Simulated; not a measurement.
```xyz
4
charge 1, multiplicity 2
C     0.0000    0.0000   -0.5640
O     0.0000    0.0000    0.5640
C    10.0000    0.0000   -0.5640
O    10.0000    0.0000    0.5640
```

Geometry: a fixed input geometry, not necessarily a minimum.

What structure does this define?

Formula C₂O₂⁺. Judged by distances it falls into 2 fragments: CO, CO. It is an open-shell species. All atoms lie on one plane.

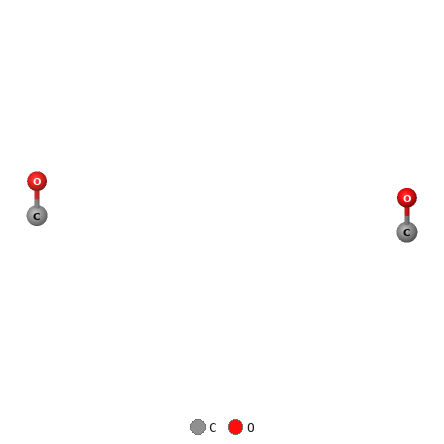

Simulated data, not a measurement (program: the program).
